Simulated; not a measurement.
# BSe3: a trial structure relaxed, part 2 of 3

Aim: relax BSe3 from this start, A15 type (Pm-3n, No. 223), and see where it ends.

DFT PBE, scalar-relativistic, plane waves, PAW. Earlier steps stand in the parts before.

## Step 3: Coarse relaxation

input.yaml

```yaml
crystal:
  lattice:
    - [5.6027276356, 0.0, 0.0]
    - [0.0, 5.6027276356, 0.0]
    - [0.0, 0.0, 5.6027276356]
  atoms:
    - { symbol: B, position: [0.0, 0.0, 0.0] }
    - { symbol: B, position: [0.5, 0.5, 0.5] }
    - { symbol: Se, position: [0.0, 0.5, 0.25] }
    - { symbol: Se, position: [0.0, 0.5, 0.75] }
    - { symbol: Se, position: [0.25, 0.0, 0.5] }
    - { symbol: Se, position: [0.75, 0.0, 0.5] }
    - { symbol: Se, position: [0.5, 0.75, 0.0] }
    - { symbol: Se, position: [0.5, 0.25, 0.0] }
basis:
  ecutwfc: 420
kpoints:
  mp_grid: { grid: [4, 4, 4] }
hamiltonian:
  xc: pbe
scf:
  occupations: { method: gaussian, width: 0.1 }
  lower_state_search: "off"
output:
  forces: true
  stress: true
  eigenvalues: true
relax:
  adjacent_minimum: "off"
  f_tol: 0.04
  max_steps: 70
  cell: { stress_tol: 0.4 }
```

Started as:

```sh
> dft run input.yaml --threads 1 --pin off --max-ram 2560MiB --backend cpu --events-out ev --progress --plain --runs-dir out
```

Log:

```text
Warning: RAYON_NUM_THREADS=1 ignored (pool sized by the plan → 1); use --threads N
Engine: dft, aarch64-unknown-linux-gnu
Pseudopotentials: kind: paw
Pseudopotential: B, paw, valence charge 3, recommended cutoff 420 eV (normal), B.paw
Pseudopotential: Se, paw, valence charge 16, recommended cutoff 420 eV (normal), Se.paw
Functional definition: PBE
  parameter kappa = 0.804
  parameter beta = 0.06672455060314922
  exchange = pbe_x(kappa = kappa, mu = beta*pi^2/3)
  correlation = pbe_c(beta = beta)
Crystal: 8 atoms, lattice volume = 175.873 Å³
Basis set: ecut = 420 eV, 3407 PW (Γ), exchange–correlation on 80×80×80 points (8 copies of the dense FFT grid, shifted against one another)
Bands: 62, of which v1, the nominal top of the filled ones, is band 51 counted from 1 (50 counted from 0)
Symmetry: 48 space group operations
Space group: Pm-3n (ITA 223), of the structure as read, at distance tolerance 5.6e-5 Å
k-points: 10 of 64
Non-local potential: B, projectors of the file, l = 0: 2, l = 1: 2, l = 2: 1
Non-local potential: Se, projectors of the file, l = 0: 2, l = 1: 2, l = 2: 3, l = 3: 1
PAW form: soft (Blöchl's): semilocal exchange-correlation on the pseudo side does not see the compensation charge
PAW one-centre angular grid: B, 110 points (default); XC on 64 Gauss nodes
PAW one-centre angular grid: Se, 590 points (default); XC on 64 Gauss nodes
Initial density: superposition of atomic densities (neutral atoms: chi_scale 0, normalization atom), corrected by the library's trained network
Initial wavefunctions: pseudopotential atomic-orbital guess
Functional: x = pbe(κ = 0.804, μ = 0.2195149727645171), c = pbe(β = 0.06672455060314922)
SCF iter   1: F=—  HF=-33114.504652 eV  |F-HF|=—  |Δ(HF+E_count)|=         —  Δρ=2.03e-3  dr2=9.31e-3  ethr=1.77e-3  ⟨swp⟩=6.8  Hψ=2086  notcnv=0
preconditioner: auto → Resta (q_TF=auto, 2.491 Å⁻¹)  ε∞=7.0  [insulator: Δε(μ)=0.111 eV  Ē_g=7.424 eV  σ=0.100 eV  W_gap=0.52  n_scr=32 (ndim 8)  ℏωp=18.1 eV  f_vac=0.000  D(μ)=9.19/eV (n_scr^D=80)  ε∞_Penn≈7.0]
SCF iter   2: F=—  HF=-33114.502897 eV  |F-HF|=—  |Δ(HF+E_count)|=   1.75e-3  Δρ=1.28e-3  dr2=3.53e-3  ethr=9.13e-6  ⟨swp⟩=2.0  Hψ=829  notcnv=0
SCF iter   3: F=—  HF=-33114.502669 eV  |F-HF|=—  |Δ(HF+E_count)|=   2.28e-4  Δρ=1.92e-4  dr2=5.33e-5  ethr=3.46e-6  ⟨swp⟩=2.0  Hψ=733  notcnv=0
SCF iter   4: F=—  HF=-33114.502595 eV  |F-HF|=—  |Δ(HF+E_count)|=   7.35e-5  Δρ=8.93e-5  dr2=1.26e-5  ethr=5.23e-8  ⟨swp⟩=1.5  Hψ=598  notcnv=0
SCF iter   5: F=—  HF=-33114.502597 eV  |F-HF|=—  |Δ(HF+E_count)|=   2.17e-6  Δρ=1.08e-5  dr2=1.93e-7  ethr=1.24e-8  ⟨swp⟩=2.0  Hψ=804  notcnv=0
SCF iter   6: F=-33114.502598 eV  HF=-33114.502598 eV  |F-HF|=3.00e-8  |Δ(HF+E_count)|=   9.41e-8  Δρ=3.63e-6  dr2=2.19e-8  ethr=9.80e-11  ⟨swp⟩=6.8  Hψ=2270  notcnv=0
SCF 1 converged in 6 iterations: F = -33114.502598 eV  dr2 = 2.19e-8
relax step   1: F+E_penalty+E_count = -33114.50259751 eV  Δ(F+E_penalty+E_count) = +0.000e0 eV  max|allowed force component| = 5.308e-18 eV/Å  Δτ_max = 0.0000 Å  P = -7.168 GPa  Ω = 175.873 Å³  (6 SCF iters, dr2 threshold 1.00e-7 eV, accepted)
Crystal: 8 atoms, lattice volume = 151.385 Å³
Basis set: ecut = 420 eV, 2945 PW (Γ), exchange–correlation on 80×80×80 points (8 copies of the dense FFT grid, shifted against one another)
Initial density: handed on by an earlier stage of this run
Initial wavefunctions: those handed on with the density
iter 1 solved again at ethr=1.26e-4 eV; its pass at ethr=3.10e-3 eV (dr2=1.28e-1 eV) is discarded
SCF iter   1: F=—  HF=-33115.266558 eV  |F-HF|=—  |Δ(HF+E_count)|=         —  Δρ=5.68e-3  dr2=1.28e-1  ethr=1.26e-4  ⟨swp⟩=1.0  Hψ=2723  notcnv=0
preconditioner: auto → Kerker (q_TF=auto, 2.555 Å⁻¹)  [metal: Δε(μ)=0.107 eV  Ē_g=8.070 eV  σ=0.100 eV  W_gap=0.46  n_scr=32 (ndim 8)  ℏωp=19.6 eV  f_vac=0.000  D(μ)=7.04/eV (n_scr^D=80)]
SCF iter   2: F=—  HF=-33115.248748 eV  |F-HF|=—  |Δ(HF+E_count)|=   1.78e-2  Δρ=3.61e-3  dr2=5.53e-2  ethr=1.26e-4  ⟨swp⟩=1.0  Hψ=620  notcnv=0
SCF iter   3: F=—  HF=-33115.235750 eV  |F-HF|=—  |Δ(HF+E_count)|=   1.30e-2  Δρ=4.99e-4  dr2=5.38e-4  ethr=5.43e-5  ⟨swp⟩=2.0  Hψ=813  notcnv=0
SCF iter   4: F=—  HF=-33115.235768 eV  |F-HF|=—  |Δ(HF+E_count)|=   1.80e-5  Δρ=1.64e-4  dr2=5.83e-5  ethr=5.28e-7  ⟨swp⟩=2.0  Hψ=1134  notcnv=0
SCF iter   5: F=—  HF=-33115.235730 eV  |F-HF|=—  |Δ(HF+E_count)|=   3.76e-5  Δρ=5.94e-5  dr2=5.79e-6  ethr=5.72e-8  ⟨swp⟩=2.0  Hψ=1133  notcnv=0
SCF iter   6: F=-33115.235730 eV  HF=-33115.235730 eV  |F-HF|=6.59e-8  |Δ(HF+E_count)|=   1.93e-7  Δρ=1.97e-5  dr2=5.36e-7  ethr=7.84e-10  ⟨swp⟩=5.1  Hψ=2413  notcnv=0
SCF 2 converged in 6 iterations: F = -33115.235730 eV  dr2 = 5.36e-7
relax step   2: F+E_penalty+E_count = -33115.23573047 eV  Δ(F+E_penalty+E_count) = -7.331e-1 eV  max|allowed force component| = 2.569e-17 eV/Å  Δτ_max = 0.0000 Å  P = -1.524 GPa  Ω = 151.385 Å³  energy of the carried Pulay correction = +3.277e-3 eV  (6 SCF iters, dr2 threshold 8.00e-7 eV, accepted)
Crystal: 8 atoms, lattice volume = 145.908 Å³
Basis set: ecut = 420 eV, 2897 PW (Γ), exchange–correlation on 80×80×80 points (8 copies of the dense FFT grid, shifted against one another)
iter 1 solved again at ethr=7.83e-6 eV; its pass at ethr=3.10e-3 eV (dr2=7.99e-3 eV) is discarded
SCF iter   1: F=—  HF=-33115.255224 eV  |F-HF|=—  |Δ(HF+E_count)|=         —  Δρ=1.46e-3  dr2=7.98e-3  ethr=7.83e-6  ⟨swp⟩=1.1  Hψ=2651  notcnv=0
preconditioner: auto → Resta (q_TF=auto, 2.570 Å⁻¹)  ε∞=6.7  [insulator: Δε(μ)=0.121 eV  Ē_g=8.309 eV  σ=0.100 eV  W_gap=0.51  n_scr=32 (ndim 8)  ℏωp=19.9 eV  f_vac=0.000  D(μ)=6.26/eV (n_scr^D=56)  ε∞_Penn≈6.7]
SCF iter   2: F=—  HF=-33115.253930 eV  |F-HF|=—  |Δ(HF+E_count)|=   1.29e-3  Δρ=8.39e-4  dr2=2.78e-3  ethr=7.83e-6  ⟨swp⟩=1.0  Hψ=620  notcnv=0
SCF iter   3: F=—  HF=-33115.253287 eV  |F-HF|=—  |Δ(HF+E_count)|=   6.43e-4  Δρ=9.53e-5  dr2=1.19e-5  ethr=2.72e-6  ⟨swp⟩=2.0  Hψ=731  notcnv=0
SCF iter   4: F=—  HF=-33115.253382 eV  |F-HF|=—  |Δ(HF+E_count)|=   9.42e-5  Δρ=4.08e-5  dr2=2.30e-6  ethr=1.16e-8  ⟨swp⟩=2.0  Hψ=1136  notcnv=0
iter 5 did not close the SCF: its close was put off for the readings that it lacked (scf_convergence_deferred on its scf_iter line)
SCF iter   5: F=-33115.253381 eV  HF=-33115.253381 eV  |F-HF|=8.30e-9  |Δ(HF+E_count)|=   2.78e-7  Δρ=7.21e-6  dr2=6.27e-8  ethr=2.25e-9  ⟨swp⟩=2.0  Hψ=1136  notcnv=0
SCF iter   6: F=-33115.253381 eV  HF=-33115.253381 eV  |F-HF|=1.08e-9  |Δ(HF+E_count)|=   1.68e-8  Δρ=2.07e-6  dr2=5.00e-9  ethr=6.15e-11  ⟨swp⟩=1.9  Hψ=1697  notcnv=0
SCF 3 converged in 6 iterations: F = -33115.253381 eV  dr2 = 5.00e-9
relax step   3: F+E_penalty+E_count = -33115.25338125 eV  Δ(F+E_penalty+E_count) = -1.765e-2 eV  max|allowed force component| = 1.391e-17 eV/Å  Δτ_max = 0.0000 Å  P = +0.611 GPa  Ω = 145.908 Å³  energy of the carried Pulay correction = +4.078e-3 eV  (6 SCF iters, dr2 threshold 8.00e-7 eV, accepted)
Crystal: 8 atoms, lattice volume = 147.382 Å³
iter 1 solved again at ethr=6.07e-7 eV; its pass at ethr=3.10e-3 eV (dr2=6.19e-4 eV) is discarded
SCF iter   1: F=—  HF=-33115.255963 eV  |F-HF|=—  |Δ(HF+E_count)|=         —  Δρ=3.99e-4  dr2=6.08e-4  ethr=6.07e-7  ⟨swp⟩=2.0  Hψ=2620  notcnv=0
preconditioner: auto → Resta (q_TF=auto, 2.566 Å⁻¹)  ε∞=6.7  [insulator: Δε(μ)=0.127 eV  Ē_g=8.276 eV  σ=0.100 eV  W_gap=0.54  n_scr=32 (ndim 8)  ℏωp=19.8 eV  f_vac=0.000  D(μ)=6.48/eV (n_scr^D=56)  ε∞_Penn≈6.7]
SCF iter   2: F=—  HF=-33115.255963 eV  |F-HF|=—  |Δ(HF+E_count)|=   4.65e-7  Δρ=2.31e-4  dr2=2.14e-4  ethr=5.96e-7  ⟨swp⟩=1.0  Hψ=620  notcnv=0
SCF iter   3: F=—  HF=-33115.255914 eV  |F-HF|=—  |Δ(HF+E_count)|=   4.88e-5  Δρ=2.80e-5  dr2=8.65e-7  ethr=2.10e-7  ⟨swp⟩=2.0  Hψ=747  notcnv=0
iter 4 did not close the SCF: its close was put off for the readings that it lacked (scf_convergence_deferred on its scf_iter line)
SCF iter   4: F=-33115.255914 eV  HF=-33115.255914 eV  |F-HF|=5.92e-8  |Δ(HF+E_count)|=   5.77e-8  Δρ=1.16e-5  dr2=1.75e-7  ethr=8.48e-10  ⟨swp⟩=2.0  Hψ=1138  notcnv=0
iter 5 did not close the SCF: its close was put off for the readings that it lacked (scf_convergence_deferred on its scf_iter line)
SCF iter   5: F=-33115.255914 eV  HF=-33115.255914 eV  |F-HF|=7.28e-12  |Δ(HF+E_count)|=   1.62e-8  Δρ=2.06e-6  dr2=5.83e-9  ethr=1.72e-10  ⟨swp⟩=2.0  Hψ=1125  notcnv=0
SCF iter   6: F=-33115.255914 eV  HF=-33115.255914 eV  |F-HF|=1.82e-10  |Δ(HF+E_count)|=   1.27e-9  Δρ=5.75e-7  dr2=5.83e-10  ethr=5.71e-12  ⟨swp⟩=1.0  Hψ=1812  notcnv=0
SCF 4 converged in 6 iterations: F = -33115.255914 eV  dr2 = 5.83e-10
relax step   4: F+E_penalty+E_count = -33115.25591396 eV  Δ(F+E_penalty+E_count) = -2.533e-3 eV  max|allowed force component| = 2.015e-17 eV/Å  Δτ_max = 0.0000 Å  P = -0.007 GPa  Ω = 147.382 Å³  energy of the carried Pulay correction = +3.860e-3 eV  (6 SCF iters, dr2 threshold 8.00e-7 eV, accepted)
Basis set: ecut = 420 eV, 2897 PW (Γ), exchange–correlation on 72×72×72 points (8 copies of the dense FFT grid, shifted against one another)
Initial wavefunctions: pseudopotential atomic-orbital guess (no wavefunctions were taken with the density)
iter 1 solved again at ethr=4.39e-8 eV; its pass at ethr=3.10e-3 eV (dr2=4.48e-5 eV) is discarded
SCF iter   1: F=—  HF=-33115.252818 eV  |F-HF|=—  |Δ(HF+E_count)|=         —  Δρ=9.76e-5  dr2=1.57e-6  ethr=4.39e-8  ⟨swp⟩=2.8  Hψ=3649  notcnv=0
preconditioner: auto → Resta (q_TF=auto, 2.566 Å⁻¹)  ε∞=6.7  [insulator: Δε(μ)=0.127 eV  Ē_g=8.272 eV  σ=0.100 eV  W_gap=0.54  n_scr=32 (ndim 8)  ℏωp=19.8 eV  f_vac=0.000  D(μ)=6.48/eV (n_scr^D=56)  ε∞_Penn≈6.7]
SCF iter   2: F=—  HF=-33115.252550 eV  |F-HF|=—  |Δ(HF+E_count)|=   2.68e-4  Δρ=5.43e-5  dr2=6.74e-7  ethr=1.54e-9  ⟨swp⟩=2.0  Hψ=1136  notcnv=0
SCF iter   3: F=—  HF=-33115.252554 eV  |F-HF|=—  |Δ(HF+E_count)|=   4.07e-6  Δρ=1.97e-5  dr2=1.14e-7  ethr=6.61e-10  ⟨swp⟩=2.0  Hψ=836  notcnv=0
iter 4 did not close the SCF: its close was put off for the readings that it lacked (scf_convergence_deferred on its scf_iter line)
SCF iter   4: F=-33115.252554 eV  HF=-33115.252554 eV  |F-HF|=3.93e-10  |Δ(HF+E_count)|=   5.20e-7  Δρ=1.56e-6  dr2=1.63e-9  ethr=1.12e-10  ⟨swp⟩=2.0  Hψ=836  notcnv=0
iter 5 did not close the SCF: its close was put off for the readings that it lacked (scf_convergence_deferred on its scf_iter line)
SCF iter   5: F=-33115.252554 eV  HF=-33115.252554 eV  |F-HF|=1.46e-11  |Δ(HF+E_count)|=  2.33e-10  Δρ=9.67e-8  dr2=1.13e-11  ethr=1.60e-12  ⟨swp⟩=2.0  Hψ=1119  notcnv=0
SCF iter   6: F=-33115.252554 eV  HF=-33115.252554 eV  |F-HF|=0.00e0  |Δ(HF+E_count)|=    0.00e0  Δρ=2.47e-8  dr2=1.39e-12  ethr=1.00e-12  ⟨swp⟩=2.0  Hψ=1657  notcnv=0
SCF 5 converged in 6 iterations: F = -33115.252554 eV  dr2 = 1.39e-12
relax step   5: F+E_penalty+E_count = -33115.25255441 eV  Δ(F+E_penalty+E_count) = +3.360e-3 eV  max|allowed force component| = 3.532e-17 eV/Å  Δτ_max = 0.0000 Å  P = -0.014 GPa  Ω = 147.382 Å³  stress off target by 1.45e-2 GPa  SCF on the basis re-selected at this cell (its energy is not comparable with the rows above)  (6 SCF iters)
basis re-selected at this cell: Δ(F+E_penalty+E_count) = +3.360e-3 eV, ΔP = -0.007 GPa vs the last step (what re-selecting the basis moved, of the pressure what is left beyond the Pulay correction that the steps carried, after the strain that the cell walked since its last selection, with what the two solves' SCF thresholds leave and, on support functions, any second-order correction that the steps lacked; it is no measure of the basis error at this ecutwfc). The dense FFT grid was sized anew with the basis: this SCF ran on 36×36×36 points, the steps before it on 40×40×40, so part of this shift can come from that change (see relax.cell in the input reference). This SCF's stress stands 1.45e-2 GPa from its target on what of the cell is left free (relax.cell.stress_tol is 4.00e-1 GPa) and its largest allowed force component is 3.53e-17 eV/Å (relax.f_tol is 4.00e-2 eV/Å): within both
SCF converged after 6 iterations
Free energy (F): -33115.252554 eV
Harris-Foulkes:  -33115.252554 eV  (|F-HF|=0.00e0)
Internal energy: -33115.220172 eV  (E = F + TS)
E sigma→0 (E₀):  -33115.236363 eV
Entropy (-TS):   -0.032382 eV (-4.048 meV/atom)
Fermi energy:    9.982896 eV
--- Per-component energies (eV) ---
  E_band       = -2140.746268
  E_kinetic    = 765.692437
  E_local      = -13603.390389  (includes V_loc(G=0)·N_el)
  E_nonlocal   = -3529.989635
  E_hartree    = 6790.134051
  E_xc         = -676.836010
  E_vxc        = -648.941064  (∫ρ·V_xc dr)
  E_paw        = -11630.647312  (= ΣΔE_a)
  E_vpaw       = 1295.618046  (= ΣTr[D̂ρ^β])
  E_aug_tail   = -0.003686  (compensation charges beyond the density's cutoff)
  E_ewald      = -11230.179627
  E_smearing   = -0.032382  (= −TS)
  E_closure    = -0.000000  (closes the sum)
  Σ components = -33115.252554   (vs F -33115.252554, Δ=0.00e0)
--- Forces (eV/Å), atoms counted from 1 ---
  atom   1  B      0.00000000     0.00000000     0.00000000
  atom   2  B     -0.00000000    -0.00000000    -0.00000000
  atom   3  Se     0.00000000    -0.00000000     0.00000000
  atom   4  Se    -0.00000000     0.00000000     0.00000000
  atom   5  Se     0.00000000    -0.00000000    -0.00000000
  atom   6  Se    -0.00000000     0.00000000     0.00000000
  atom   7  Se    -0.00000000     0.00000000     0.00000000
  atom   8  Se     0.00000000    -0.00000000    -0.00000000
  max |Σ_I F_I| component: 3.20e-17 eV/Å
--- Stress (GPa, compression-positive) ---
       -0.014458      -0.000000       0.000000
       -0.000000      -0.014458      -0.000000
        0.000000      -0.000000      -0.014458
  P = ⅓ Tr σ = -0.0145 GPa (-0.145 kbar)
--- Band table (eV; the first three rows and the last of 10) ---
  k-point 0: bands = ["-38.4702", "-38.4692", "-38.4692", "-38.4285", "-38.4285", "-38.4285", "-38.4246", "-38.4246", "-38.4246", "-38.4173", "-38.4173", "-38.4173", "-38.4123", "-38.4123", "-38.4123", "-38.4118", "-38.4118", "-38.4118", "-38.3546", "-38.3525", "-38.3525", "-38.3521", "-38.3521", "-38.3521", "-38.3513", "-38.3508", "-38.3508", "-38.3508", "-38.3489", "-38.3489", "-5.9724", "-3.7092", "-3.7092", "-1.4916", "-1.4916", "-1.4916", "2.9190", "3.8505", "3.8505", "4.5360", "4.5360", "4.5360", "5.8994", "7.6921", "7.7134", "7.7134", "7.7134", "7.8147", "7.8147", "7.8147", "10.1240", "10.1240", "10.1240", "12.2271", "12.2271", "12.2271", "12.9946", "12.9946", "12.9946", "14.9379", "14.9379", "14.9379"]
  k-point 1: bands = ["-38.4698", "-38.4693", "-38.4619", "-38.4281", "-38.4276", "-38.4276", "-38.4252", "-38.4248", "-38.4234", "-38.4234", "-38.4173", "-38.4173", "-38.4141", "-38.4141", "-38.4122", "-38.4120", "-38.4120", "-38.4119", "-38.3541", "-38.3525", "-38.3525", "-38.3524", "-38.3524", "-38.3523", "-38.3513", "-38.3509", "-38.3504", "-38.3504", "-38.3491", "-38.3490", "-5.7224", "-4.1543", "-3.4780", "-1.9924", "-1.4534", "-1.4534", "2.8135", "3.6328", "4.4002", "4.4002", "4.6741", "5.3760", "5.6527", "6.7840", "6.7840", "7.6609", "8.0621", "8.9717", "9.1142", "9.1142", "9.6432", "9.6681", "9.6681", "11.0744", "12.6353", "13.0409", "13.0409", "13.0501", "13.1538", "13.1538", "14.7953", "14.7953"]
  k-point 2: bands = ["-38.4696", "-38.4696", "-38.4435", "-38.4435", "-38.4270", "-38.4270", "-38.4265", "-38.4265", "-38.4195", "-38.4195", "-38.4188", "-38.4188", "-38.4172", "-38.4172", "-38.4120", "-38.4120", "-38.4120", "-38.4120", "-38.3531", "-38.3531", "-38.3527", "-38.3527", "-38.3523", "-38.3523", "-38.3512", "-38.3512", "-38.3501", "-38.3501", "-38.3492", "-38.3492", "-5.0308", "-5.0308", "-2.8380", "-2.8380", "-1.4138", "-1.4138", "3.0090", "3.0090", "4.2320", "4.2320", "5.5569", "5.5569", "6.6482", "6.6482", "7.4360", "7.4360", "8.6185", "8.6185", "8.7497", "8.7497", "9.5452", "9.5452", "10.6229", "10.6229", "11.9241", "11.9241", "13.2896", "13.2896", "13.5999", "13.5999", "14.6300", "14.6300"]
  k-point 9: bands = ["-38.4435", "-38.4435", "-38.4435", "-38.4435", "-38.4435", "-38.4435", "-38.4199", "-38.4199", "-38.4199", "-38.4199", "-38.4193", "-38.4193", "-38.4193", "-38.4193", "-38.4193", "-38.4193", "-38.4180", "-38.4180", "-38.3526", "-38.3526", "-38.3526", "-38.3526", "-38.3526", "-38.3526", "-38.3503", "-38.3503", "-38.3503", "-38.3503", "-38.3503", "-38.3503", "-3.4537", "-3.4537", "-3.4537", "-3.4537", "-3.4537", "-3.4537", "2.3521", "2.3521", "7.2013", "7.2013", "7.2013", "7.2013", "7.2013", "7.2013", "9.1400", "9.1400", "9.1400", "9.1400", "9.1400", "9.1400", "9.4689", "9.4689", "9.5092", "9.5092", "9.5092", "9.5092", "11.8150", "11.8150", "11.8150", "11.8150", "11.8150", "11.8150"]
--- Relaxed structure (4 steps of the walk, 4 accepted, 1 SCFs on fresh bases) ---
  F+E_penalty+E_count = -33115.25255441 eV   max|allowed force component| = 3.532e-17 eV/Å   (the final SCF, on the basis selected at the relaxed cell)
  cell:  # Å, volume = 147.3819 Å³
    - [5.282198086116654, -4.277169418159986e-33, -3.5950692295228405e-33]
    - [-2.2228441441469346e-33, 5.282198086116654, -1.2839532962581572e-34]
    - [-3.5950692295228405e-33, -1.2839532962581572e-34, 5.282198086116654]
  atoms:
    - { symbol: B, position: [-1.1741108166642415e-34, 3.0704630158220466e-35, 2.049959272954079e-35] }
    - { symbol: B, position: [0.5, 0.5, 0.5] }
    - { symbol: Se, position: [-8.55734909384075e-36, 0.5, 0.25] }
    - { symbol: Se, position: [3.636663557374871e-38, 0.5, 0.75] }
    - { symbol: Se, position: [0.25, -2.945137994768088e-35, 0.5] }
    - { symbol: Se, position: [0.75, 4.3595203752342193e-35, 0.5] }
    - { symbol: Se, position: [0.5, 0.75, 5.200988373739384e-35] }
    - { symbol: Se, position: [0.5, 0.25, 9.757448067772747e-36] }
```

It took 35 s on 1 thread of Arm Neoverse V1, shared host; peak memory 0.44 GiB.

Step by step:

```csv
step,energy from step 1 (eV/cell),largest force component (eV/Å),pressure (GPa),volume (Å³)
1,0.0000,0.0000,-7.17,175.87
2,-0.7331,0.0000,-1.52,151.38
3,-0.7508,0.0000,0.61,145.91
4,-0.7533,0.0000,-0.01,147.38
5,-0.7500,0.0000,-0.01,147.38
```

Step 1 is the start. Step 5 repeats the geometry before it on a plane-wave basis chosen anew for that cell, so its energy need not be comparable with the rows above.

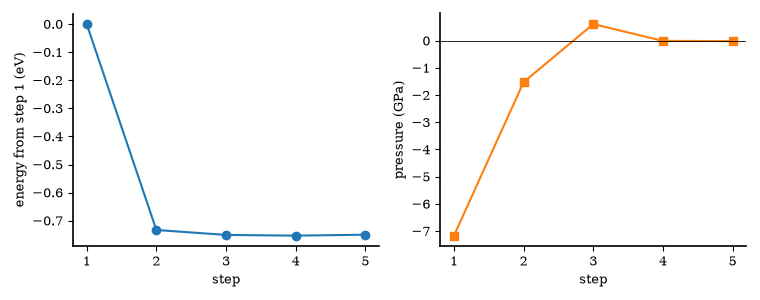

Energy and pressure along the relaxation.

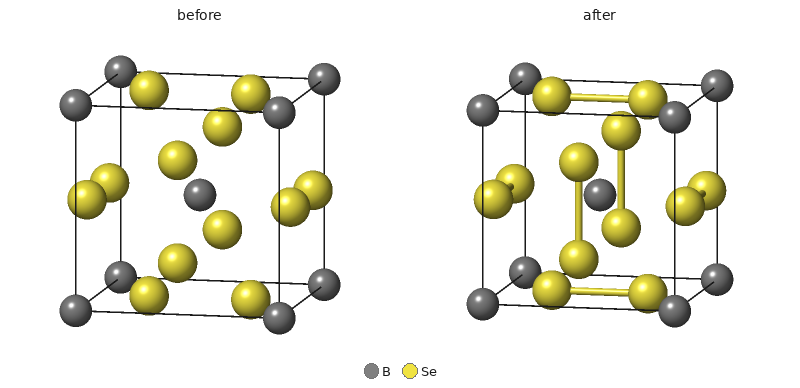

Before and after, at one scale.

|  | before | after | change |
| --- | --- | --- | --- |
| a (Å) | 5.603 | 5.282 | -5.7 % |
| b (Å) | 5.603 | 5.282 | -5.7 % |
| c (Å) | 5.603 | 5.282 | -5.7 % |
| volume (Å³/atom) | 21.98 | 18.42 | -16.2 % |
| shortest distance (Å) | 2.801 | 2.641 | -5.7 % |
| space group (0.01 Å) | Pm-3n | Pm-3n | same |

Forces and stress were held to the start's 48 operations: a distortion of lower symmetry was not tested.

(Part 2 of 3 ends here.)
